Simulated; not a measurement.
A series of calculations on C$_{2}$H$_{7}$Al

Part 1: Relaxation

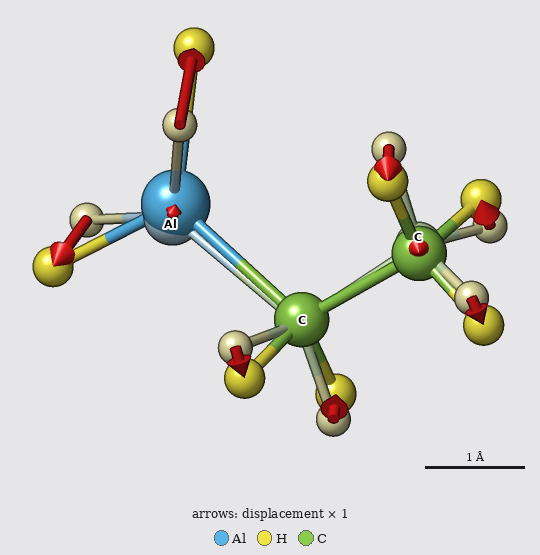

This is a relaxation of C$_{2}$H$_{7}$Al. The starting structure is drawn faded, the final one solid; red arrows show the displacements, at their true length. The two geometries are superimposed by the best rigid fit.

Style: ball-and-stick. Shown from a free direction.

The run was meant to prepare an end point of a later path (reaction) calculation, from a guessed geometry; whether the relaxed structure still is that end point isn't judged here.

Theory: RKS PBE0-D4/def2-SVPD. (no spin polarisation; force threshold 0.03 eV/Å; at most 50 steps)

Question: Which element moves most?

Answer: Hydrogen: up to 1.42 Å, against 0.21 Å for carbon.

Question: Describe the change and its energy.

Answer: Over 17 accepted moves (19 points after the start) the energy falls by 14.5 kcal/mol. The largest force component goes from 1.2 to 0.023 eV/Å. The line search rejected the trial steps at points 5, 9 of the run, counted from 0. An H atom moves most after the best rigid fit: 1.42 Å. By element the largest moves are H 1.42 Å, C 0.21 Å, Al 0.14 Å. Near-neighbour distances that change, for instance: Al–H 1.554 → 1.595 Å, Al–C 1.948 → 1.964 Å, Al–H 1.586 → 1.594 Å. Among the angles between lasting bonds that change: H–Al–C 84.3° → 120.9°, C–Al–H 139.9° → 119.8°, H–Al–H 135.5° → 119.3°. Among other motions, groups turn about Al–C by about 50°. Cost: 25 s on 4 threads of Intel(R) Xeon(R) Platinum 8259CL CPU @ 2.50GHz (Skylake/Cascade Lake) (shared host), peak memory 0.24 GiB.

Part 2: Relaxation

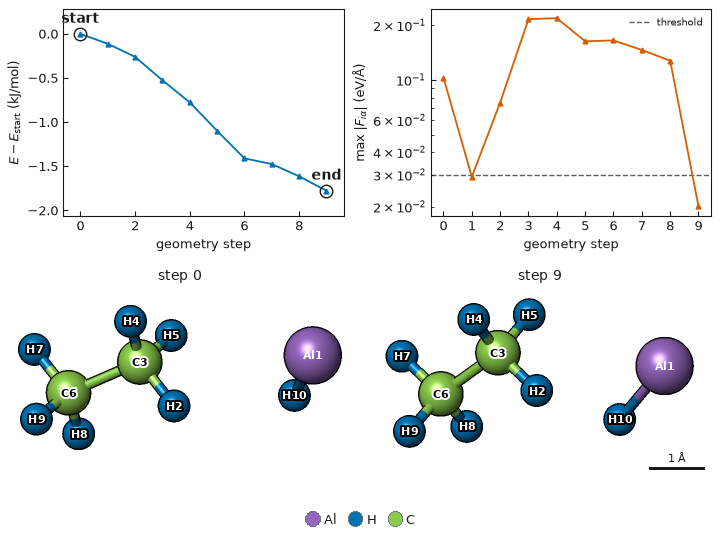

First and last geometry of a relaxation of C₂H₇Al, with the history of the run. A ball-and-stick model, seen from a free direction.

The run was meant to prepare an end point of a later path (reaction) calculation, from a guessed geometry; whether the relaxed structure still is that end point isn't judged here.

Theory: RKS PBE0-D4/def2-SVPD. (no spin polarisation; force threshold 0.03 eV/Å; at most 50 steps)

> Read the history and describe the run.

It converged. After 9 geometry steps the energy has fallen by 1.78 kJ/mol. The largest force component goes from 0.1 to 0.02 eV/Å. The forces were under the threshold at step 1 (counted from 0), but the run went on from there. The largest move after the best rigid fit is that of H10, 0.77 Å. Largest moves by element: H 0.77 Å, Al 0.47 Å, C 0.25 Å. Some distances before and after: Al1–H10 1.677 → 1.669 Å.

| step | E − E(0), kJ/mol | largest force component, eV/Å |
| --- | --- | --- |
| 0 | 0.00 | 0.1030 |
| 1 | -0.11 | 0.0292 |
| 2 | -0.26 | 0.0751 |
| 3 | -0.53 | 0.2164 |
| 4 | -0.78 | 0.2193 |
| 5 | -1.10 | 0.1635 |
| 6 | -1.41 | 0.1653 |
| 7 | -1.47 | 0.1464 |
| 8 | -1.61 | 0.1278 |
| 9 | -1.78 | 0.0201 |

Limits of the set-up: the start holds two separate molecules, 2.6 Å apart at their closest, whose relative position is a soft coordinate.

Part 3: Path

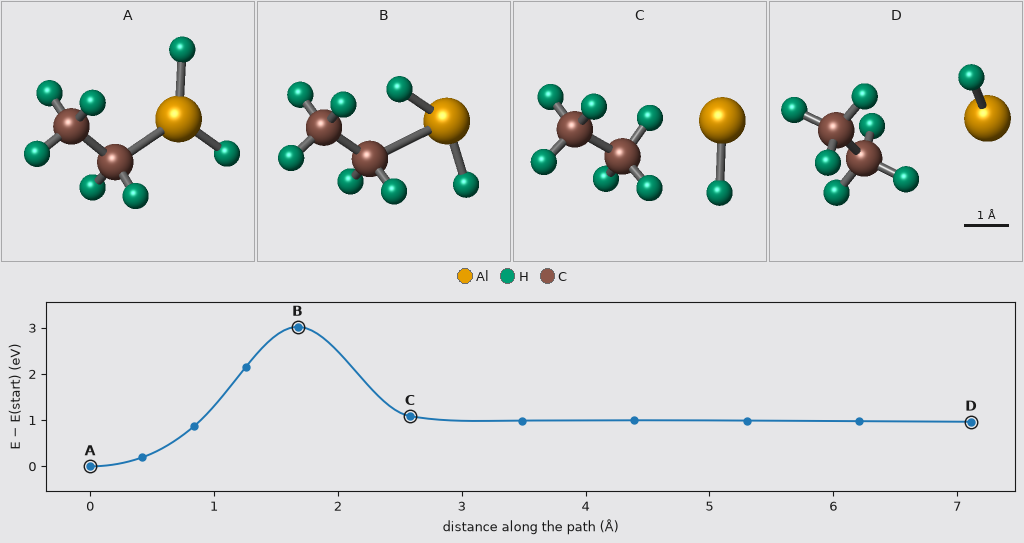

NEB run on C2H7Al. Images are numbered from 0 (start) to 10 (end). Frames A to D are images 0, 4, 5, 10. A ball-and-stick model, seen from a free direction.

Method: RKS PBE0-D4/def2-SVPD. Run with 9 movable images; climbing image; force threshold 0.05 eV/Å; iteration limit 60; starting path through a guess of the saddle point.

Read off the barrier and say what moves.

Answer. Breaking: Al–C (1.96 → 3.14 Å), Al–H (1.60 → 2.66 Å). Forming: C–H (3.10 → 1.10 Å). The highest point, image 4, lies 3.02 eV above the start and 2.06 eV above the end; the end is at +0.97 eV relative to the start. The band converged in 21 iterations. The largest component of the band force went from 41 to 0.03 eV/Å. The climbing image converged on the top of the path. Its vibrational analysis gives one imaginary mode (1241i cm⁻¹), as a transition state must have.
